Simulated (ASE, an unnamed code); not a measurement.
**Twisted 1T-ZrS2 monolayer on bilayer, 6.01° (819 atoms): support functions against a reference**

Aim: test how closely localised support functions follow the reference on twisted 1T-ZrS2 monolayer on bilayer, 6.01° (819 atoms), and at what cost. A setting counts as converged where the r.m.s. difference of forces stays under 1 % of the r.m.s. force.

Calculated with the unnamed code; Kohn-Sham DFT, PBEsol, PAW (set soft_2), localised support functions (medium).

### Step 1. Set-up

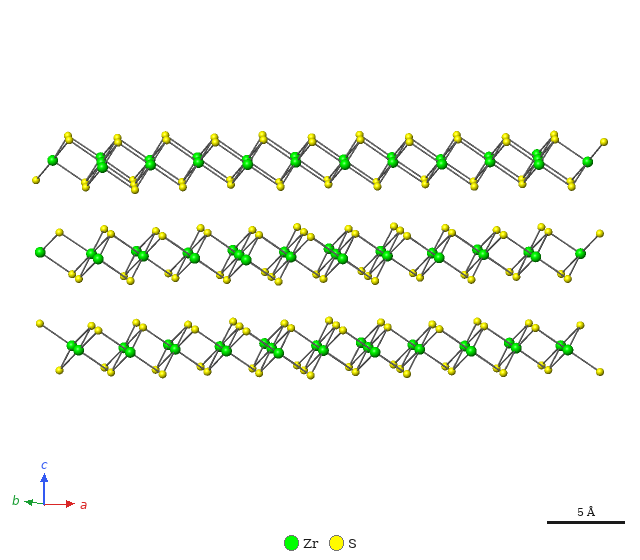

The starting structure, seen in part (zirconium green, sulfur yellow). Drawn is a slice 8 Å thick, seen along the normal of the ac plane.

The cell holds 819 atoms: 273 Zr and 546 S. Cell: a = 34.914 Å, b = 34.914 Å, c = 29.160 Å, α = 90.0°, β = 90.0°, γ = 120.0°. It derives from ZrS2 (1T-ZrS2). 1T-ZrS2 (a = 3.66 Å) under 1T-ZrS2 (a = 3.66 Å), monolayer on bilayer, commensurate cell of 91 unit cells a layer, twist 6.01 deg; facing planes 3.22, 3.18 Å apart; 14 Å of vacuum; layers as built, displaced by a Gaussian of 0.01 Å. Regions: layer 1, 273 atoms (91 Zr and 182 S); layer 2, 273 atoms (91 Zr and 182 S); layer 3, 273 atoms (91 Zr and 182 S). Vacuum lies along c.

What the set-up can't give: The functional has no dispersion term, which matters for the binding between molecules or layers. Beside vacuum, support functions can miss their usual error bounds without a warning. The Brillouin zone is sampled at Γ only, in a cell whose shortest periodic width is 30 Å.

### Step 2. Support functions medium

This cell is solved in support functions at the level medium, which serves as the reference here; no plane-wave run stands beside it.

Contents of input.yaml:

```yaml
crystal:
  lattice:
    - [34.9142, 0.0, 0.0]
    - [-17.4571, 30.23658, 0.0]
    - [0.0, 0.0, 29.16]
  atoms:
    - { symbol: Zr, position: [0.01101, 0.82468, 0.29022] }
    - { symbol: S, position: [0.07048, 0.88691, 0.33998] }
    - { symbol: S, position: [0.07311, 0.8276, 0.24011] }
    - { symbol: Zr, position: [0.06575, 0.94527, 0.29064] }
    - { symbol: S, position: [0.12445, 0.00725, 0.34026] }
    - { symbol: S, position: [0.12812, 0.94843, 0.24032] }
    - { symbol: Zr, position: [0.02166, 0.64834, 0.29031] }
    - { symbol: S, position: [0.08025, 0.71059, 0.34004] }
    - { symbol: S, position: [0.08412, 0.65181, 0.24083] }
    - { symbol: Zr, position: [0.07716, 0.76939, 0.29011] }
    - { symbol: S, position: [0.13549, 0.83147, 0.33984] }
    - { symbol: S, position: [0.13937, 0.77275, 0.23985] }
    - { symbol: Zr, position: [0.13184, 0.88956, 0.29036] }
    - { symbol: S, position: [0.19046, 0.95246, 0.3406] }
    - { symbol: S, position: [0.19381, 0.89431, 0.23968] }
    - { symbol: Zr, position: [0.03283, 0.47284, 0.29069] }
    - { symbol: S, position: [0.09158, 0.53483, 0.33969] }
    - { symbol: S, position: [0.09536, 0.47623, 0.24] }
    - { symbol: Zr, position: [0.08724, 0.59249, 0.28994] }
    - { symbol: S, position: [0.14696, 0.65561, 0.33975] }
    - { symbol: S, position: [0.15062, 0.59698, 0.24014] }
    - { symbol: Zr, position: [0.14321, 0.71415, 0.29044] }
    - { symbol: S, position: [0.20149, 0.77643, 0.34002] }
    - { symbol: S, position: [0.20431, 0.7173, 0.24061] }
    - { symbol: Zr, position: [0.19702, 0.83399, 0.29007] }
    - { symbol: S, position: [0.25633, 0.89759, 0.33986] }
    - { symbol: S, position: [0.26053, 0.83882, 0.23988] }
    - { symbol: Zr, position: [0.25307, 0.95601, 0.2903] }
    - { symbol: S, position: [0.31104, 0.01806, 0.34057] }
    - { symbol: S, position: [0.3152, 0.95986, 0.23992] }
    - { symbol: Zr, position: [0.0438, 0.29605, 0.29037] }
    - { symbol: S, position: [0.10312, 0.35944, 0.33993] }
    [... 781 atom lines left out ...]
    - { symbol: Zr, position: [0.95622, 0.25234, 0.70945] }
    - { symbol: S, position: [0.01857, 0.31142, 0.76018] }
    - { symbol: S, position: [0.01493, 0.2488, 0.66003] }
    - { symbol: Zr, position: [0.94481, 0.06588, 0.71018] }
    - { symbol: S, position: [0.00696, 0.12473, 0.76004] }
    - { symbol: S, position: [0.00371, 0.06281, 0.65925] }
kpoints:
  mp_grid: { grid: [1, 1, 1] }
hamiltonian:
  xc: pbesol
scf:
  occupations: { method: fixed }
  eigensolver: { kind: { support_functions: { accuracy: medium } } }
  mixing: { beta: 0.2 }
  max_iter: 150
output:
  forces: true
  eigenvalues: true
```

Started as:

```console
$ dft run input.yaml --threads 32 --pin off --max-ram 143360MiB --backend cuda --events-out ev --progress --plain --runs-dir out
```

Numbers of over 12 decimals in the logs are rounded to 6 here.

The log of the run:

```text
Warning: scf.eigensolver.kind.support_functions: disabling space-group detection — the functions' gradient is summed over unrotated k-points, so no spatial operation reduces the k-mesh or symmetrises the density; time reversal is kept, so that k and −k are solved as one point where they differ and the mesh holds both, and exact exchange and, on two spinor components, a DFT+U term hold to it where the run has them: [...]
settings of this run that can trade accuracy for cost: scf.eigensolver.kind.support_functions [...]
Engine: dft, aarch64-unknown-linux-gnu
Pseudopotentials: kind: paw
Pseudopotential: Zr, paw, valence charge 12, recommended cutoff 420 eV (normal), Zr.paw
Pseudopotential: S, paw, valence charge 6, recommended cutoff 420 eV (normal), S.paw
[... 3 lines on functional and potentials left out ...]
device memory: the entry about to start is reckoned to put 25.8 GiB on a device that reports 182.5 GiB free
GPU FFT provider: cuFFT
GPU libraries: cuBLAS 13.8.1, cuFFT 12.4.0, cuSOLVER 12.3.2
GPU matrix products: emulated (plane waves: as basis.precision tells), large ones in fixed point in workspaces of 1.00 GiB
Crystal: 819 atoms, lattice volume = 30783.804 Å³
Basis set: ecut = 420 eV, 601939 PW (Γ), exchange–correlation on 480×480×400 points (8 copies of the dense FFT grid, shifted against one another)
Bands: 3932, of which v1, the nominal top of the filled ones, is band 3276 counted from 1 (3275 counted from 0)
Symmetry: 1 space group operations
k-points: 1
[... 7 lines on functional and potentials left out ...]
Initial density: superposition of atomic densities (neutral atoms: chi_scale 0, normalization atom)
Initial wavefunctions: pseudopotential atomic-orbital guess
GPU buffer pool allocated for 11520000 grid points (all kernels)
Functional: x = pbesol(κ = 0.804, μ = 0.123457), c = pbesol(β = 0.046)
SCF iter   1: F=—  HF=-1611467.414990 eV  |F-HF|=—  |Δ(HF+E_count)|=         —  Δρ=3.49e-2  dr2=6.33e2  ethr=1.00e-1
preconditioner: auto → Resta (q_TF=auto, 2.108 Å⁻¹)  ε∞=13.8  [insulator: Δε(μ)=1.785 eV  Ē_g=7.809 eV  n_scr=4920 (ndim 8)  ℏωp=14.0 eV  f_vac=0.366  ε∞_Penn≈4.2  vacuum switching on, ρ_ref=1.1e-3 e/Å³]
SCF iter   2: F=—  HF=-1611661.196227 eV  |F-HF|=—  |Δ(HF+E_count)|=    1.94e2  Δρ=2.95e-2  dr2=4.11e2  ethr=9.66e-3
SCF iter   3: F=—  HF=-1611618.193656 eV  |F-HF|=—  |Δ(HF+E_count)|=    4.30e1  Δρ=2.28e-2  dr2=2.47e2  ethr=6.27e-3  κ⁻¹=1.0e0(r=1)
SCF iter   4: F=—  HF=-1611553.145285 eV  |F-HF|=—  |Δ(HF+E_count)|=    6.50e1  Δρ=8.21e-3  dr2=4.87e1  ethr=3.77e-3  κ⁻¹=2.1e-4(r=2)
SCF iter   5: F=—  HF=-1611549.048007 eV  |F-HF|=—  |Δ(HF+E_count)|=    4.10e0  Δρ=3.70e-3  dr2=7.59e0  ethr=7.43e-4  κ⁻¹=8.4e-5(r=3)
SCF iter   6: F=—  HF=-1611548.793551 eV  |F-HF|=—  |Δ(HF+E_count)|=   2.54e-1  Δρ=2.48e-3  dr2=3.51e0  ethr=1.16e-4  κ⁻¹=5.2e-5(r=4)
SCF iter   7: F=—  HF=-1611549.250073 eV  |F-HF|=—  |Δ(HF+E_count)|=   4.57e-1  Δρ=9.45e-4  dr2=8.11e-1  ethr=5.36e-5  κ⁻¹=2.4e-6(r=5)
SCF iter   8: F=—  HF=-1611549.426692 eV  |F-HF|=—  |Δ(HF+E_count)|=   1.77e-1  Δρ=1.10e-3  dr2=6.12e-1  ethr=1.24e-5  κ⁻¹=2.2e-6(r=6)
SCF iter   9: F=—  HF=-1611549.876133 eV  |F-HF|=—  |Δ(HF+E_count)|=   4.49e-1  Δρ=4.72e-4  dr2=1.43e-1  ethr=9.34e-6  κ⁻¹=3.5e-7(r=7)
SCF iter  10: F=—  HF=-1611549.900209 eV  |F-HF|=—  |Δ(HF+E_count)|=   2.41e-2  Δρ=3.32e-4  dr2=6.21e-2  ethr=2.18e-6  κ⁻¹=1.0e-6(r=7)
SCF iter  11: F=—  HF=-1611549.955922 eV  |F-HF|=—  |Δ(HF+E_count)|=   5.57e-2  Δρ=2.11e-4  dr2=2.69e-2  ethr=9.48e-7  κ⁻¹=3.4e-6(r=7)
SCF iter  12: F=—  HF=-1611549.988028 eV  |F-HF|=—  |Δ(HF+E_count)|=   3.21e-2  Δρ=2.94e-4  dr2=2.92e-2  ethr=4.11e-7  κ⁻¹=2.3e-5(r=7)
SCF iter  13: F=—  HF=-1611550.003109 eV  |F-HF|=—  |Δ(HF+E_count)|=   1.51e-2  Δρ=6.35e-5  dr2=1.37e-3  ethr=4.11e-7  κ⁻¹=5.7e-6(r=7)
SCF iter  14: F=—  HF=-1611550.018343 eV  |F-HF|=—  |Δ(HF+E_count)|=   1.52e-2  Δρ=5.17e-5  dr2=7.35e-4  ethr=2.09e-8  κ⁻¹=8.2e-5(r=7)
SCF iter  15: F=—  HF=-1611550.031364 eV  |F-HF|=—  |Δ(HF+E_count)|=   1.30e-2  Δρ=3.01e-5  dr2=3.24e-4  ethr=1.12e-8  κ⁻¹=1.4e-5(r=7)
SCF iter  16: F=—  HF=-1611550.041925 eV  |F-HF|=—  |Δ(HF+E_count)|=   1.06e-2  Δρ=2.30e-5  dr2=1.78e-4  ethr=4.95e-9  κ⁻¹=7.8e-5(r=7)
SCF iter  17: F=—  HF=-1611550.051049 eV  |F-HF|=—  |Δ(HF+E_count)|=   9.12e-3  Δρ=1.43e-5  dr2=1.01e-4  ethr=2.72e-9  κ⁻¹=1.3e-5(r=7)
SCF iter  18: F=—  HF=-1611550.059067 eV  |F-HF|=—  |Δ(HF+E_count)|=   8.02e-3  Δρ=8.68e-6  dr2=3.34e-5  ethr=1.54e-9  κ⁻¹=1.0e-6(r=7)
SCF iter  19: F=—  HF=-1611550.066148 eV  |F-HF|=—  |Δ(HF+E_count)|=   7.08e-3  Δρ=5.65e-6  dr2=1.55e-5  ethr=5.10e-10  κ⁻¹=5.1e-5(r=7)
SCF iter  20: F=-1611550.066149 eV  HF=-1611550.066149 eV  |F-HF|=1.56e-7  |Δ(HF+E_count)|=   9.01e-7  Δρ=2.53e-6  dr2=4.37e-6  ethr=2.37e-10
SCF 1 converged in 20 iterations: F = -1611550.266478 eV  dr2 = 4.37e-6
  greatest PAW one-centre occupation: 0.996 electrons in one spin orbital (limit 2), on the Zr atom at site 615 (counted from 0), in its partial waves of l = 0
SCF converged after 20 iterations
Stability not checked: this state was not tested for a lower state beside it, because the mixer in use, unlike msr1, does not test its closes by its own steps (another_mixer; see scf.mixing.algorithm and scf.lower_state_search)
Free energy (F): -1611550.266478 eV
Harris-Foulkes:  -1611550.266478 eV  (|F-HF|=1.56e-7)
Internal energy: -1611550.266478 eV  (E = F + TS)
E sigma→0 (E₀):  -1611550.266478 eV
Fermi energy:    1.631616 eV
--- Per-component energies (eV) ---
  E_band       = -79816.801460
  E_kinetic    = 148847.283342
  E_local      = -3109705.402767  (includes V_loc(G=0)·N_el)
  E_nonlocal   = 37296.122207
  E_softening  = 0.346993  (part of E_nonlocal)
  E_grid_corr  = 0.056155  (part of E_nonlocal)
  E_hartree    = 1484082.769069
  E_xc         = -96345.345888
  E_vxc        = -99710.522801  (∫ρ·V_xc dr)
  E_paw        = -1110471.029350  (= ΣΔE_a)
  E_vpaw       = -24708.604194  (= ΣTr[D̂ρ^β])
  E_aug_tail   = 0.007050  (compensation charges beyond the density's cutoff)
  E_ewald      = 1034666.464190
  E_core_change = 79.065999  (= ΣΔE_core)
  E_smearing   = -0.000000  (= −TS)
  E_closure    = 0.000000  (closes the sum)
  E_support_correction = -0.200330  (second-order, or where that is not computed along the SCF)
  E_support_correction_error = 2.0e-2  (of E_support_correction; not in F)
  Σ components = -1611550.266478   (vs F -1611550.266478, Δ=0.00e0)
--- Forces (eV/Å), atoms counted from 1 ---
[... 819 lines of forces left out ...]
  max |Σ_I F_I| component: 7.72e-3 eV/Å
--- Band table (eV) ---
[... left out ...]
```

Elapsed: 26 s, on 1 × NVIDIA GB200 with 32 threads of Arm Neoverse V2, shared host; peak memory 5.9 GiB; 62 s of CPU time.

That memory is the host's; the program planned up to 25.8 GiB on the GPU. Forces of this run were stored rounded, and per-atom blocks of the log weren't kept.

The program notes that the band table was not solved further than the SCF left it and it switched symmetry off.

The run gave:

| Quantity | Value |
| --- | --- |
| free energy | -1611550.2665 eV |
| free energy per atom | -1967.7048 eV/atom |
| SCF cycles | 20 |
| r.m.s. force component | 0.1708 eV/Å |
| longest force | 0.5973 eV/Å |
| Fermi energy | 1.632 eV |
| gap (highest filled to lowest empty level) | 0.9437 eV |

Length of the force by element:

| element | coordination | atoms | mean length of the force (eV/Å) | spread | least | most |
| --- | --- | --- | --- | --- | --- | --- |
| S | all | 546 | 0.307 | 0.0948 | 0.0556 | 0.597 |
| Zr | all | 273 | 0.214 | 0.0974 | 0.0322 | 0.524 |

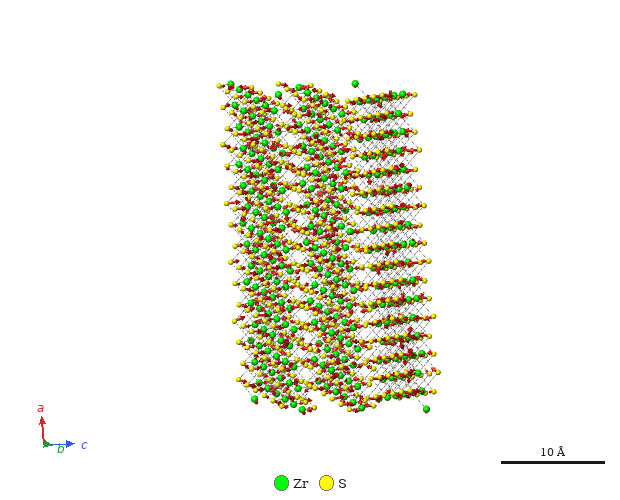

Forces as arrows; the longest in the cell is 0.597 eV/Å. Bonds to atoms that aren't drawn are left out. Some periodic images of atoms are drawn too.

By region:

```
 region  atoms  mean length of the force (eV/Å)
layer 1    273                            0.264
layer 2    273                            0.275
layer 3    273                            0.291
```

The levels nearest the highest filled one (over half full), pooled over k-points and spins:

| level less the highest filled one (eV) | occupation |
| --- | --- |
| -0.05 | 2 |
| -0.0448 | 2 |
| -0.0232 | 2 |
| -0.0216 | 2 |
| -0.0012 | 2 |
| 0 | 2 |
| 0.944 | 0 |
| 0.948 | 0 |
| 0.954 | 0 |
| 0.976 | 0 |
| 0.977 | 0 |
| 0.988 | 0 |

### Step 3. Structure statistics

Bonds and neighbours are counted at the geometry of the runs.

Normalised to the volume that the atoms fill. Pair distribution functions g(r), in bins of 0.2 Å:

```csv
r (Å),total,S-S,S-Zr,Zr-Zr
2.50,5.25,0.00,11.85,0.00
2.70,0.07,0.00,0.15,0.00
2.90,0.00,0.00,0.00,0.00
3.10,0.01,0.01,0.00,0.00
3.30,0.07,0.15,0.00,0.00
3.50,0.55,1.24,0.00,0.00
3.70,4.87,7.97,0.00,11.84
3.90,0.45,1.02,0.00,0.00
4.10,0.06,0.12,0.00,0.00
4.30,0.05,0.10,0.00,0.00
4.50,1.82,0.12,3.97,0.00
4.70,0.29,0.10,0.57,0.00
4.90,0.13,0.10,0.19,0.00
5.10,0.80,1.60,0.21,0.00
5.30,0.33,0.56,0.18,0.00
5.50,0.11,0.09,0.17,0.00
5.70,2.09,0.08,4.62,0.00
5.90,0.92,0.08,1.98,0.00
6.10,0.16,0.16,0.16,0.15
6.30,2.41,4.21,0.14,4.27
6.50,0.90,1.48,0.16,1.56
6.70,0.18,0.21,0.13,0.28
6.90,0.18,0.20,0.15,0.25
7.10,0.18,0.21,0.13,0.29
7.30,1.16,1.67,0.14,3.22
7.50,0.51,0.68,0.15,1.22
7.70,1.38,0.18,2.87,0.24
7.90,0.78,0.18,1.52,0.23
```

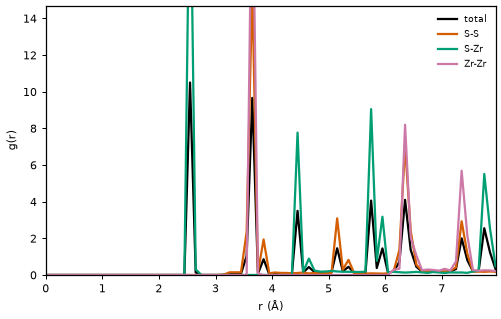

Pair distribution functions, with peaks cut at 14.

Bonds by pair of elements; cutoffs follow the first minimum of g(r), held within bounds set by covalent radii, and pairs that aren't listed don't count as bonded:

```csv
pair A-B,cutoff (Å),bonds,mean length (Å),spread (Å),shortest (Å),B about A,A about B
S-Zr,3.28,1638,2.57,0.014,2.52,3,6
```

How many atoms have how many bonded neighbours:

```
element  mean    3    6
      S     3  546    0
     Zr     6    0  273
```

Bond angles, per cent of each kind in bins of 5°:

```
angle (°)  S-Zr-S  Zr-S-Zr
    85–90    40.1      2.7
    90–95    39.9     97.3
   95–100     0.0      0.0
  100–105     0.0      0.0
  105–110     0.0      0.0
  110–115     0.0      0.0
  115–120     0.0      0.0
  120–125     0.0      0.0
  125–130     0.0      0.0
  130–135     0.0      0.0
  135–140     0.0      0.0
  140–145     0.0      0.0
  145–150     0.0      0.0
  150–155     0.0      0.0
  155–160     0.0      0.0
  160–165     0.0      0.0
  165–170     0.0      0.0
  170–175     0.0      0.0
  175–180    20.0      0.0
```

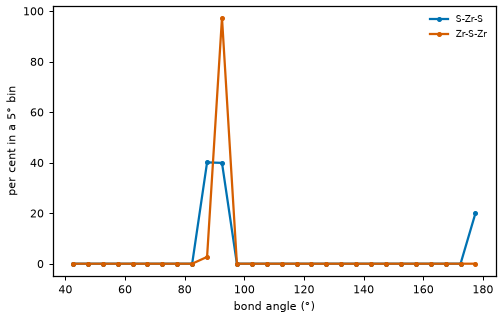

Distributions of the most common bond angles.

Bond angles (no mean is given where the spread exceeds 20°):

```csv
angle,count,mean (°),spread (°)
S-Zr-S,4095,-,-
Zr-S-Zr,1638,90.9,0.4
```

With the cutoffs above, all S atoms have 3 and all Zr atoms have 6 bonded neighbours.

[end of part 1 of 2]

[Logs are printed without paths, hosts, clocks, repeated set-up lines and the standing remarks that a program may print on its own settings, such as how far it seeks lower states.]

[Hosts, paths, dates, database ids (printed as entryN), source tags and the programs' standing remarks are cut or masked in the printed files.]
